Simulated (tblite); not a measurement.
Run report: C$_{22}$H$_{14}$, geometry relaxation (part 1 of 4)

The run: geometry relaxation of C$_{22}$H$_{14}$ ((6,1) carbon nanotube piece). Method and program: GFN2-xTB geometry optimisation, gas phase (tblite 0.8.0).

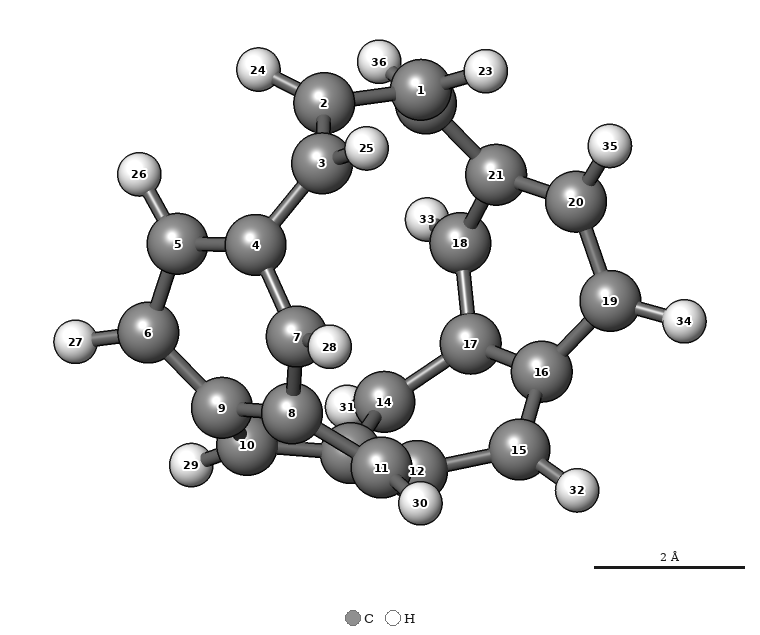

**Figure 1.** The structure as given in the input (ball-and-stick view, seen at a tilt; atoms are numbered from 1 in the order of the input). Bond lengths as drawn: C–C 1.40 to 1.43 Å and C–H 1.08 to 1.10 Å.

### Summary

| quantity | value |
| --- | --- |
| outcome | converged |
| total energy | −1470.5987 eV |
| HOMO | −9.40 eV |
| LUMO | −7.52 eV |
| point group | C2 |
| dipole moment | 0.35 D |
| hardware | 1 CPU thread, shared host |
| wall time | 1.2 s |
| peak memory | 0.16 GiB |

### The input
```
{"job": {"kind": "relax", "xc": "GFN2-xTB", "basis": "xTB"}, "charge": 0, "multiplicity": 1}
C      2.584900     1.045700     0.269100
C      1.821300     2.106200    -0.277600
C      0.837000     2.611700     0.596500
C     -0.467400     2.618400     0.047900
C     -0.647300     2.558800    -1.350000
C     -1.732500     1.843000    -1.897400
C     -1.459300     2.105300     0.917000
C     -2.211600     1.050200     0.380500
C     -2.272800     0.868000    -1.029000
C     -2.325700    -0.428300    -1.568400
C     -2.379600    -0.058000     1.243100
C     -1.960700    -1.287700     0.703800
C     -1.852500    -1.437500    -0.698800
C     -0.819200    -2.232400    -1.247900
C     -1.156900    -2.055400     1.570200
C      0.086900    -2.434000     1.034900
C      0.276700    -2.432700    -0.378100
C      1.518600    -2.063900    -0.921300
C      1.185800    -2.230000     1.897300
C      2.217000    -1.437300     1.356100
C      2.321000    -1.281900    -0.052600
C      2.741600    -0.055300    -0.595700
H      3.007800     1.083300     1.280800
H      1.986800     2.490900    -1.275700
H      1.053900     2.979900     1.599900
H      0.047600     3.071800    -2.010700
H     -2.113800     2.026500    -2.899000
H     -1.626500     2.495800     1.925000
H     -2.693500    -0.635300    -2.575500
H     -2.791800     0.036100     2.252100
H     -0.864400    -2.654200    -2.249800
H     -1.473400    -2.343200     2.573700
H      1.835600    -2.344400    -1.925700
H      1.235100    -2.656100     2.902000
H      2.926600    -0.939500     2.009900
H      3.158400     0.037900    -1.601900
```

The first line tells a small driver script what to run in tblite; the rest is the geometry in Å.

Run as:
```bash
OMP_NUM_THREADS=1 python <driver script> task.json out
```

### Output
```
step      E/eV     max force
  0   -1467.63825    3.129
  1   -1468.45239    1.535
  2   -1468.99413    1.183
  3   -1469.56917    0.748
  4   -1469.65522    0.570
  5   -1469.79658    0.638
  6   -1469.92858    0.904
  7   -1470.03120    0.770
  8   -1470.12071    0.619
  9   -1470.21358    0.513
 10   -1470.32179    0.692
 11   -1470.40948    0.528
 12   -1470.45452    0.316
 13   -1470.47678    0.266
 14   -1470.49158    0.257
 15   -1470.50503    0.203
 16   -1470.51726    0.206
 17   -1470.52834    0.219
 18   -1470.53657    0.191
 19   -1470.54182    0.153
 20   -1470.54549    0.109
 21   -1470.54898    0.105
 22   -1470.55276    0.123
 23   -1470.55639    0.126
 24   -1470.55944    0.104
 25   -1470.56212    0.099
 26   -1470.56489    0.100
 27   -1470.56810    0.105
 28   -1470.57180    0.121
 29   -1470.57579    0.119
 30   -1470.57958    0.133
 31   -1470.58256    0.104
 32   -1470.58454    0.075
 33   -1470.58603    0.067
 34   -1470.58763    0.095
 35   -1470.58942    0.080
 36   -1470.59082    0.061
 37   -1470.59161    0.049
 38   -1470.59215    0.050
 39   -1470.59281    0.058
 40   -1470.59368    0.052
 41   -1470.59458    0.042
 42   -1470.59522    0.039
 43   -1470.59568    0.040
 44   -1470.59620    0.040
 45   -1470.59686    0.044
 46   -1470.59751    0.042
 47   -1470.59793    0.036
 48   -1470.59816    0.030
 49   -1470.59835    0.021
 50   -1470.59853    0.020
 51   -1470.59867    0.020
```

### Trajectory as extended XYZ (Å, eV, eV/Å), 23 of the 24 frames kept, from step=0 to step=51
```
36
Properties=species:S:1:pos:R:3:forces:R:3 step=0 energy=-1467.63825
C     2.5849    1.0457    0.2691    1.1020   0.9290  -1.3750
C     1.8213    2.1062   -0.2776    1.1650   0.6270   1.8620
C     0.8370    2.6117    0.5965    0.7460   1.5390  -0.8900
C    -0.4674    2.6184    0.0479    0.2910  -0.2680   1.0410
C    -0.6473    2.5588   -1.3500   -2.3300  -1.0360  -1.8130
C    -1.7325    1.8430   -1.8974    1.5530   2.4970   0.6560
C    -1.4593    2.1053    0.9170   -0.7800   1.1020  -0.4680
C    -2.2116    1.0502    0.3805    0.4980   0.0300   0.8070
C    -2.2728    0.8680   -1.0290    0.0890  -1.7070  -0.7430
C    -2.3257   -0.4283   -1.5684   -1.5170   0.6160   0.4030
C    -2.3796   -0.0580    1.2431   -1.4710  -0.4950  -0.3040
C    -1.9607   -1.2877    0.7038   -0.1630   1.1460   0.9990
C    -1.8525   -1.4375   -0.6988    1.1200  -0.5930  -1.3220
C    -0.8192   -2.2324   -1.2479   -1.2010  -1.0230   0.6810
C    -1.1569   -2.0554    1.5702    0.2290  -1.8210  -0.2790
C     0.0869   -2.4340    1.0349   -1.6460   0.7360   0.5010
C     0.2767   -2.4327   -0.3781    0.2940   0.4570  -0.8230
C     1.5186   -2.0639   -0.9213    0.8040  -0.9830   0.7500
C     1.1858   -2.2300    1.8973    2.9250   0.5710  -0.3910
C     2.2170   -1.4373    1.3561   -1.8460  -1.8260   1.3820
C     2.3210   -1.2819   -0.0526   -0.2220   0.0130  -0.6910
C     2.7416   -0.0553   -0.5957    1.7710   0.4510   0.6550
H     3.0078    1.0833    1.2808   -1.3800  -0.4520  -0.1420
H     1.9868    2.4909   -1.2757   -0.8220  -1.0200  -0.2550
H     1.0539    2.9799    1.5999   -0.2590  -1.0730  -0.0370
H     0.0476    3.0718   -2.0107   -0.4030   0.0480   0.2320
H    -2.1138    2.0265   -2.8990    0.4740  -0.4620   0.1290
H    -1.6265    2.4958    1.9250    0.5570  -0.6200  -0.2700
H    -2.6935   -0.6353   -2.5755    0.7830   0.1650   0.2150
H    -2.7918    0.0361    2.2521    0.8120   0.0460  -0.2610
H    -0.8644   -2.6542   -2.2498    0.2930   0.7060   0.1160
H    -1.4734   -2.3432    2.5737    0.3980   0.6990  -0.1590
H     1.8356   -2.3444   -1.9257   -0.3970   0.6840   0.1720
H     1.2351   -2.6561    2.9020   -0.2780   0.6600  -0.2460
H     2.9266   -0.9395    2.0099   -0.0670  -0.4100  -0.2060
H     3.1584    0.0379   -1.6019   -1.1250   0.0640   0.0740
36
Properties=species:S:1:pos:R:3:forces:R:3 step=1 energy=-1468.45239
C     2.6006    1.0589    0.2495    1.2100   0.7050  -0.2620
C     1.8379    2.1152   -0.2510    1.1310   0.9200   0.2450
C     0.8477    2.6337    0.5837    0.1040   1.3920  -0.3430
C    -0.4633    2.6146    0.0628    0.3040  -0.2360  -0.2920
C    -0.6806    2.5441   -1.3759    0.7950   0.7110   0.5080
C    -1.7103    1.8787   -1.8881   -1.4600  -0.1620  -0.4460
C    -1.4704    2.1211    0.9103   -0.6140   0.8000  -0.2980
C    -2.2045    1.0506    0.3920    0.2000  -0.2070  -0.2720
C    -2.2715    0.8437   -1.0396    0.5140   0.3410   0.2420
C    -2.3474   -0.4195   -1.5627   -1.0010  -0.5190   0.0400
C    -2.4006   -0.0651    1.2388   -1.1370   0.0420  -0.1750
C    -1.9631   -1.2713    0.7180    0.3140  -0.0460  -0.3460
C    -1.8364   -1.4460   -0.7177   -0.0050   0.3230   0.3870
C    -0.8363   -2.2470   -1.2381   -0.3030  -1.1840   0.1050
C    -1.1537   -2.0814    1.5662   -0.8690  -0.7820  -0.1320
C     0.0634   -2.4235    1.0421    0.6310   0.4270  -0.2180
C     0.2809   -2.4262   -0.3899   -0.1470   0.2520   0.2680
C     1.5301   -2.0780   -0.9106    0.5760  -0.8340   0.2910
C     1.2276   -2.2219    1.8917   -0.6550  -1.3270   0.3380
C     2.1906   -1.4634    1.3758    0.8580   0.5120  -0.3950
C     2.3179   -1.2818   -0.0624    0.0260   0.4520   0.2110
C     2.7669   -0.0489   -0.5864    1.2780  -0.3440   0.4920
H     2.9881    1.0768    1.2787   -1.2860  -0.4480  -0.1740
H     1.9751    2.4763   -1.2794   -0.8260  -1.0780   0.1320
H     1.0502    2.9646    1.5994   -0.2350  -0.9320   0.0800
H     0.0419    3.0725   -2.0074   -0.5990   0.0470   0.2570
H    -2.1070    2.0199   -2.8971    0.5370  -0.3540   0.2080
H    -1.6186    2.4869    1.9212    0.4560  -0.4810  -0.0110
H    -2.6823   -0.6330   -2.5724    0.6260   0.1620  -0.0200
H    -2.7802    0.0367    2.2484    0.6170   0.0500   0.0530
H    -0.8602   -2.6442   -2.2482    0.2380   0.6060   0.0030
H    -1.4677   -2.3332    2.5715    0.3460   0.5370   0.0930
H     1.8299   -2.3346   -1.9232   -0.3300   0.5930   0.0640
H     1.2311   -2.6467    2.8985   -0.1420   0.6300  -0.1870
H     2.9257   -0.9454    2.0070   -0.2130  -0.6320  -0.3190
H     3.1423    0.0388   -1.6008   -0.9390   0.0640  -0.1290
36
Properties=species:S:1:pos:R:3:forces:R:3 step=2 energy=-1468.99413
C     2.6280    1.0768    0.2360    1.0040   0.3300   0.0460
C     1.8644    2.1346   -0.2346    0.6830   0.9300  -0.2360
C     0.8544    2.6670    0.5721    0.2400   0.8920  -0.1830
C    -0.4563    2.6089    0.0649    0.1040  -0.0760  -0.6450
C    -0.6829    2.5490   -1.3795    0.4190   0.4140   0.8210
C    -1.7242    1.8926   -1.8911   -0.9850  -0.4920   0.2640
C    -1.4858    2.1417    0.9023   -0.3420   0.3120  -0.4240
C    -2.1978    1.0474    0.3929    0.1030  -0.0410  -0.3680
C    -2.2624    0.8380   -1.0405    0.3710   0.5640   0.2190
C    -2.3740   -0.4240   -1.5593   -0.4280  -0.5060   0.3570
C    -2.4292   -0.0677    1.2339   -0.5780   0.0610  -0.4200
C    -1.9589   -1.2645    0.7189    0.2600  -0.3240  -0.4010
C    -1.8291   -1.4446   -0.7201   -0.2990   0.3770   0.5220
C    -0.8493   -2.2734   -1.2319   -0.0370  -0.7080   0.2620
C    -1.1665   -2.1065    1.5621   -0.6630  -0.2240  -0.4500
C     0.0629   -2.4116    1.0418    0.6840   0.1910  -0.1400
C     0.2804   -2.4190   -0.3909   -0.0300   0.1180   0.3690
C     1.5450   -2.0983   -0.9008    0.2130  -0.4430   0.3140
C     1.2361   -2.2401    1.8947   -0.8180  -0.7610  -0.3890
C     2.1926   -1.4671    1.3784    0.5430   0.2780  -0.6550
C     2.3168   -1.2742   -0.0635    0.0940   0.2630   0.5230
C     2.7998   -0.0516   -0.5739    0.8730  -0.1460   0.2850
H     2.9576    1.0664    1.2749   -1.0310  -0.3780   0.0670
H     1.9559    2.4517   -1.2789   -0.6860  -0.9180   0.0730
H     1.0446    2.9420    1.6005   -0.2070  -0.7260   0.2250
H     0.0293    3.0736   -2.0016   -0.3210   0.2500   0.0070
H    -2.0950    2.0110   -2.8928    0.2750  -0.2320  -0.2760
H    -1.6073    2.4748    1.9192    0.3580  -0.3240   0.1940
H    -2.6667   -0.6292   -2.5714    0.4200   0.0770  -0.3270
H    -2.7646    0.0379    2.2475    0.4060   0.0730   0.3210
H    -0.8543   -2.6294   -2.2473    0.1910   0.4030  -0.2310
H    -1.4593   -2.3197    2.5719    0.2150   0.3770   0.3420
H     1.8218   -2.3202   -1.9210   -0.2170   0.4620  -0.0960
H     1.2269   -2.6319    2.8937   -0.1170   0.3300   0.3220
H     2.9217   -0.9586    2.0003    0.0590  -0.4350  -0.0690
H     3.1193    0.0403   -1.6025   -0.7550   0.0340  -0.2240
36
Properties=species:S:1:pos:R:3:forces:R:3 step=3 energy=-1469.56917
C     2.6923    1.1093    0.2152    0.2340   0.0710   0.3450
C     1.9173    2.1864   -0.2137    0.1090   0.2930  -0.5430
C     0.8748    2.7354    0.5492    0.2520  -0.1110   0.1320
C    -0.4453    2.5999    0.0538   -0.0180   0.2740  -0.2730
C    -0.6931    2.5563   -1.3709    0.1990   0.3180   0.4670
C    -1.7523    1.9091   -1.8769   -0.3850  -0.6390   0.0600
C    -1.5156    2.1770    0.8773    0.4380  -0.1810  -0.0060
C    -2.1850    1.0442    0.3885   -0.1990   0.0310  -0.3090
C    -2.2425    0.8372   -1.0408   -0.2220   0.0530   0.1740
C    -2.4216   -0.4386   -1.5404    0.3150   0.0130   0.0150
C    -2.4828   -0.0722    1.2127    0.2820   0.0570  -0.0630
C    -1.9487   -1.2601    0.7153   -0.2340  -0.2330  -0.2360
C    -1.8237   -1.4362   -0.7164   -0.2480  -0.2010   0.2930
C    -0.8711   -2.3257   -1.2116    0.1690   0.2450   0.0890
C    -1.1960   -2.1488    1.5407    0.0590   0.3230   0.0330
C     0.0703   -2.3897    1.0417   -0.1030  -0.2530  -0.1270
C     0.2820   -2.4056   -0.3867   -0.0200  -0.1600   0.2700
C     1.5702   -2.1370   -0.8758   -0.0230   0.4820  -0.0040
C     1.2421   -2.2729    1.8788   -0.7240  -0.1460  -0.0880
C     2.1944   -1.4780    1.3708    0.3820   0.0620  -0.4310
C     2.3173   -1.2599   -0.0526    0.2140  -0.1150   0.1990
C     2.8698   -0.0539   -0.5491    0.0060   0.2280  -0.1900
H     2.8876    1.0417    1.2734   -0.5400  -0.2090   0.3570
H     1.9110    2.3930   -1.2785   -0.3590  -0.4980  -0.1550
H     1.0310    2.8909    1.6088   -0.1780  -0.3790   0.1290
H     0.0058    3.0837   -1.9953   -0.1800   0.3210  -0.1560
H    -2.0728    1.9924   -2.8987    0.1390  -0.1460  -0.2280
H    -1.5818    2.4493    1.9221    0.2430  -0.2000  -0.0040
H    -2.6340   -0.6224   -2.5801    0.2550   0.0260  -0.1440
H    -2.7320    0.0416    2.2558    0.2410   0.0490   0.0790
H    -0.8408   -2.5985   -2.2539    0.1170   0.2060  -0.1010
H    -1.4423   -2.2906    2.5828    0.1410   0.2480   0.0440
H     1.8049   -2.2877   -1.9213   -0.1040   0.2940   0.0150
H     1.2173   -2.6041    2.8997   -0.0910   0.1810   0.2390
H     2.9206   -0.9866    1.9916    0.2640  -0.2590   0.1910
H     3.0664    0.0431   -1.6107   -0.4300  -0.0460  -0.0720
36
Properties=species:S:1:pos:R:3:forces:R:3 step=4 energy=-1469.65522
C     2.7059    1.1161    0.2162    0.0310   0.0010   0.1800
C     1.9278    2.1986   -0.2172    0.0020   0.0650  -0.2200
C     0.8822    2.7448    0.5472    0.2090  -0.2800   0.0170
C    -0.4436    2.6027    0.0495    0.0870   0.3140  -0.0090
C    -0.6935    2.5615   -1.3647   -0.2730   0.0640  -0.0100
C    -1.7609    1.9042   -1.8741    0.1490  -0.2420   0.1110
C    -1.5135    2.1804    0.8735    0.4330  -0.3390   0.0020
C    -2.1858    1.0442    0.3839   -0.1580   0.1010  -0.0290
C    -2.2433    0.8357   -1.0389   -0.2690   0.0220   0.0490
C    -2.4250   -0.4396   -1.5375    0.3740  -0.1520  -0.0780
C    -2.4875   -0.0724    1.2088    0.3600   0.1110   0.0140
C    -1.9513   -1.2617    0.7123   -0.2450  -0.2380  -0.0170
C    -1.8255   -1.4392   -0.7128   -0.3050  -0.1410   0.0700
C    -0.8728   -2.3302   -1.2069    0.2650   0.2740  -0.0590
C    -1.1988   -2.1517    1.5385   -0.0350   0.4170   0.0800
C     0.0676   -2.3899    1.0401   -0.0990  -0.2900  -0.0330
C     0.2821   -2.4058   -0.3829    0.0370  -0.1580   0.0560
C     1.5744   -2.1357   -0.8718   -0.1860   0.5030  -0.0460
C     1.2347   -2.2794    1.8756   -0.2070   0.2180  -0.1230
C     2.1990   -1.4804    1.3646    0.0070  -0.2840   0.0170
C     2.3205   -1.2597   -0.0491    0.3090   0.0090  -0.0140
C     2.8815   -0.0502   -0.5480   -0.1880   0.2580  -0.0130
H     2.8678    1.0345    1.2786   -0.4440  -0.1520   0.3240
H     1.8983    2.3759   -1.2813   -0.2810  -0.3850  -0.2800
H     1.0260    2.8767    1.6118   -0.1300  -0.3220   0.0940
H    -0.0010    3.0901   -1.9965   -0.1940   0.2840  -0.1420
H    -2.0668    1.9869   -2.9025    0.1300  -0.1590  -0.1370
H    -1.5738    2.4419    1.9219    0.2360  -0.1830  -0.0240
H    -2.6245   -0.6208   -2.5831    0.2480   0.0310  -0.0530
H    -2.7227    0.0429    2.2576    0.2320   0.0410  -0.0070
H    -0.8368   -2.5902   -2.2560    0.1050   0.2070   0.0160
H    -1.4372   -2.2818    2.5845    0.1250   0.2290   0.0190
H     1.8004   -2.2778   -1.9207   -0.0890   0.2830   0.0300
H     1.2142   -2.5964    2.9036   -0.1060   0.1790   0.1410
H     2.9244   -0.9951    1.9931    0.2200  -0.2650   0.1710
H     3.0511    0.0428   -1.6128   -0.3480  -0.0200  -0.0980
36
Properties=species:S:1:pos:R:3:forces:R:3 step=5 energy=-1469.79658
C     2.7277    1.1272    0.2206   -0.2940  -0.0770   0.0680
C     1.9447    2.2183   -0.2252   -0.1290  -0.3040   0.1320
C     0.8984    2.7532    0.5433    0.0680  -0.4240  -0.0500
C    -0.4376    2.6145    0.0442    0.0830   0.2060   0.2200
C    -0.7024    2.5707   -1.3580   -0.4170  -0.0110  -0.4830
C    -1.7692    1.8931   -1.8679    0.5280   0.2100  -0.1360
C    -1.5007    2.1776    0.8677    0.4230  -0.3530   0.0880
C    -2.1905    1.0466    0.3778   -0.0570   0.0970   0.2770
C    -2.2506    0.8342   -1.0351   -0.2940  -0.2450  -0.1830
C    -2.4222   -0.4467   -1.5360    0.3280  -0.0150  -0.1030
C    -2.4870   -0.0696    1.2038    0.3780   0.0550   0.1190
C    -1.9609   -1.2700    0.7081   -0.3470   0.0440   0.2660
C    -1.8359   -1.4463   -0.7066   -0.0730  -0.3010  -0.3110
C    -0.8688   -2.3320   -1.2023    0.1500   0.3720  -0.1120
C    -1.2059   -2.1466    1.5375    0.1430   0.2860   0.0740
C     0.0621   -2.3969    1.0371   -0.3040  -0.2150   0.1460
C     0.2832   -2.4096   -0.3767    0.0630  -0.0890  -0.2340
C     1.5761   -2.1225   -0.8667   -0.2150   0.4990  -0.0800
C     1.2207   -2.2839    1.8685    0.3680   0.4380   0.1630
C     2.2053   -1.4921    1.3583   -0.1360  -0.3960   0.4340
C     2.3336   -1.2576   -0.0454    0.2040   0.0140  -0.1490
C     2.8951   -0.0386   -0.5447   -0.3800   0.2500   0.0790
H     2.8258    1.0197    1.2939   -0.2740  -0.0260   0.0820
H     1.8713    2.3398   -1.2929   -0.1320  -0.2180  -0.2710
H     1.0152    2.8462    1.6184   -0.0190  -0.2390  -0.0550
H    -0.0171    3.1064   -2.0012   -0.3080   0.1670  -0.0610
H    -2.0537    1.9741   -2.9104    0.1440  -0.1950   0.1120
H    -1.5552    2.4254    1.9207    0.2400  -0.1790  -0.0470
H    -2.6030   -0.6173   -2.5880    0.2390   0.0030   0.0020
H    -2.7020    0.0459    2.2594    0.2230   0.0410  -0.0850
H    -0.8278   -2.5714   -2.2579    0.1070   0.1920   0.0760
H    -1.4260   -2.2622    2.5873    0.0690   0.2170   0.0650
H     1.7911   -2.2550   -1.9188   -0.0790   0.2790   0.0060
H     1.2066   -2.5794    2.9116   -0.1400   0.2060  -0.1290
H     2.9348   -1.0156    1.9988    0.0640  -0.3440   0.0800
H     3.0184    0.0422   -1.6186   -0.2260   0.0540   0.0000
```

Hardware used: one thread of Arm Neoverse V1. The machine was shared with other jobs.
